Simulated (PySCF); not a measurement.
**C$_{6}$H$_{13}$N$_{3}$Zr (SMILES C[c-]12->[Zr+]345([NH2])([NH2])([NH2])<-[cH]([cH]->3[cH]->41)[cH]->52): density, localisation and related maps**

Input

```
{"job": {"kind": "uv", "xc": "wB97X-D", "basis": "def2-SVPD", "ip": false, "nstates": 10}, "charge": 0, "multiplicity": 1}
Zr    -0.146422     0.393981    -0.894021
C      0.280312    -0.719677     1.368760
C      0.805906    -2.118324     1.428799
C      1.046250     0.471274     1.349893
C      0.159426     1.580260     1.332701
C     -1.161227     1.079363     1.349599
C     -1.088913    -0.334272     1.352583
H      0.182238    -2.805251     0.839069
H      0.823483    -2.486320     2.468061
H      1.832479    -2.178323     1.039173
H      2.134619     0.525242     1.352681
H      0.450450     2.630600     1.310292
H     -2.074644     1.672080     1.331229
H     -1.938678    -1.017456     1.358081
N      1.703958     0.482662    -1.776339
H      2.588689     0.077338    -1.482459
H      1.889406     1.104479    -2.560804
N     -1.202926     1.935230    -1.736485
H     -1.817342     1.786328    -2.534503
H     -1.348240     2.883472    -1.400210
N     -0.974476    -1.309184    -1.683908
H     -0.545784    -1.775738    -2.480812
H     -1.741305    -1.888115    -1.353140
```

Command:

```sh
OMP_NUM_THREADS=1 python probes_run.py task.json out
```

Geometry: PBE0-D3(BJ)/def2-SVP; core potentials replace the inner electrons of Zr.

Level of theory: wB97X-D/def2-SVPD, SCF density, gas phase, scalar-relativistic core potentials on the heavy atoms in PySCF 2.14.0.

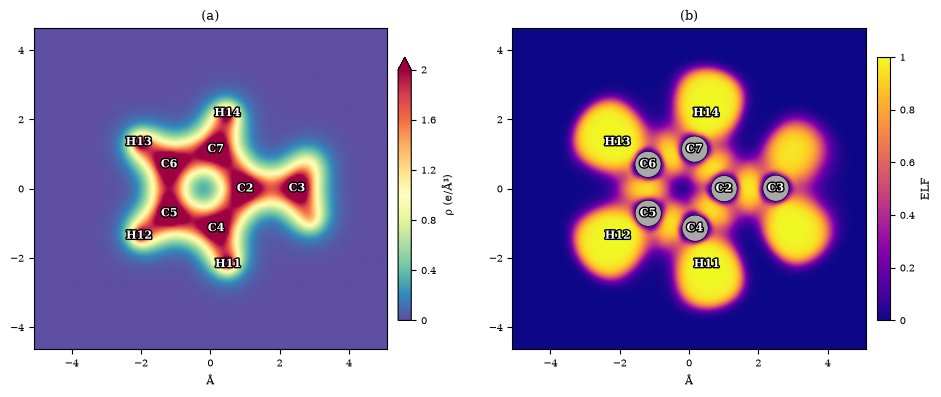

Figure 1. (a) electron density; (b) ELF on the plane of atoms C5, C6 and C7. Grey discs cover the atomic cores in the ELF map.

Describe what can be read from this map.

The plane passes through C and H nuclei.
C–C (1.41 Å): ρ at the midpoint is about 2 e/Å³; the ELF peaks at about 0.95 between the atoms, as expected for a covalent bond.
C–C (1.50 Å): ρ at the midpoint is about 1.7 e/Å³; the ELF peaks at about 0.95 between the atoms, as expected for a shared electron pair.
C–H (1.09 Å): the density is about 2 e/Å³ at the midpoint; the ELF climbs to about 1 towards the hydrogen, as it does in any bond to H; a covalent bond by its length.

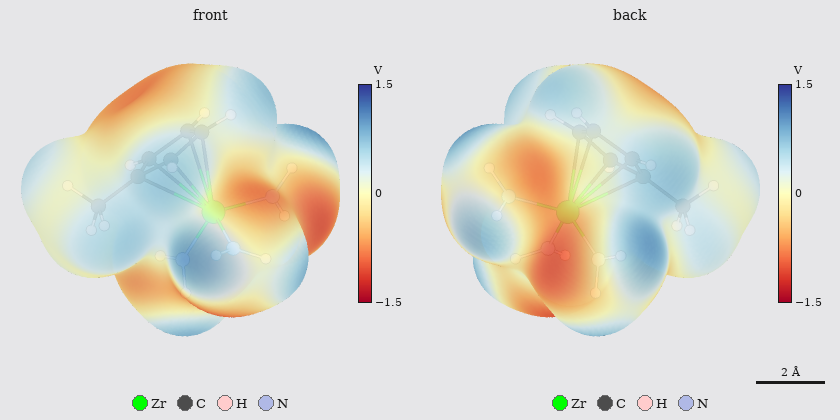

Figure 2. The molecular electrostatic potential painted on the density surface at 0.001 e/bohr³, seen from the front and from behind; red is negative and blue positive.

Which sites attract a positive test charge, and which a negative one?

A positive charge is drawn to the negative regions and a negative charge to the positive ones. The most negative region (about −1.0 V) lies over N15, N18 and N21, the most positive (about +0.9 V) over H16, H20 and H23.

How polar is the molecule by this calculation?

Its dipole moment is 0.42 D.

Cost: the TDDFT wB97X-D/def2-SVPD run behind this (23 atoms in its input) needed 7.9 min on one thread of Intel Xeon at 2.5 GHz, with a peak memory of 1.8 GiB. The host was shared with other jobs.
